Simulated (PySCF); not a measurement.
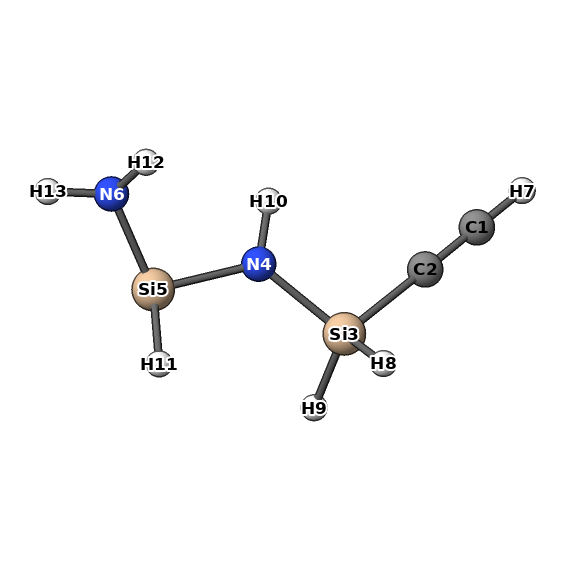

The questions are on Mulliken spin populations. The species is neutral and a spin doublet. Computed geometry: GFN2-xTB optimisation. No frequency run is at hand to confirm it as a minimum. Method: UKS B3LYP, pcH-1 on C H N Si, non-relativistic (PySCF 2.14.0).

Which atom carries the largest spin population?

Answer. Si5 (0.78 e).

Which atom has the lowest spin population?

Answer. C1, C2, Si3, H7, H8, H10, H13 (0.00 e).

List the Mulliken spin populations.

```json
{"atom": "C1", "value (e)": "0.00"}
{"atom": "C2", "value (e)": "0.00"}
{"atom": "Si3", "value (e)": "0.00"}
{"atom": "N4", "value (e)": "0.08"}
{"atom": "Si5", "value (e)": "0.78"}
{"atom": "N6", "value (e)": "0.01"}
{"atom": "H7", "value (e)": "0.00"}
{"atom": "H8", "value (e)": "0.00"}
{"atom": "H9", "value (e)": "0.01"}
{"atom": "H10", "value (e)": "0.00"}
{"atom": "H11", "value (e)": "0.09"}
{"atom": "H12", "value (e)": "0.03"}
{"atom": "H13", "value (e)": "0.00"}
```

Mulliken values depend strongly on the basis set. The geometry is semi-empirical. Around Si such bond lengths and angles can be off by a tenth of an ångström or more and by several degrees, and values that hang on the shape move with them.

Time and hardware: the PySCF run behind this (13 atoms in its input) took 28 s (wall time) on one thread of AMD EPYC 9R45, with a peak memory of 0.8 GiB. The host was shared, so the time is rough.
